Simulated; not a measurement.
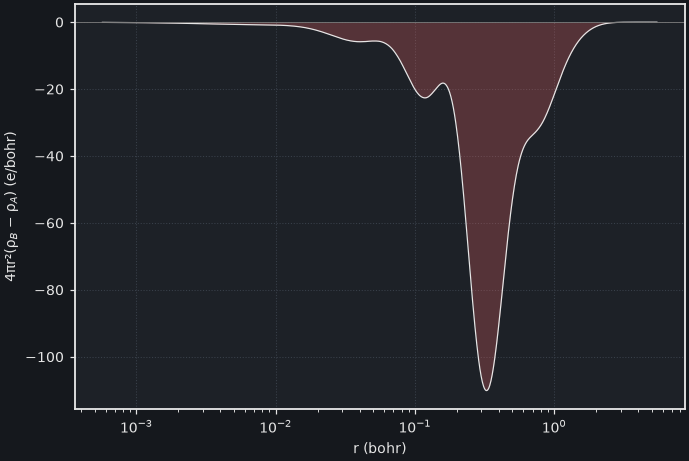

Two charge states of radium were computed: Ra⁶⁰⁺ in [Ar] 3d10; Ra⁸⁺ in [Xe] 4f14 5d10 6s2. All numbers are computed, not measured: scalar-relativistic Kohn-Sham, PBE, spin-polarised, spherical densities, finite nucleus (the in-house radial solver).

The plot shows the radial density of run B less that of run A; on the logarithmic r axis, areas aren't charges.

Question: Which run is A and which is B? Where does the charge move?

Answer: A is Ra⁸⁺ in [Xe] 4f14 5d10 6s2; B is Ra⁶⁰⁺ in [Ar] 3d10. B holds hardly more charge than A anywhere and 52 electrons fewer where it is negative (most at r = 0.33 bohr), a net change of −52. The energy of B less that of A is 82.92 keV.

Timing: of two timed runs behind this, the shorter needed 0.14 s of wall time and the longer 0.31 s, on one thread (processor not recorded).
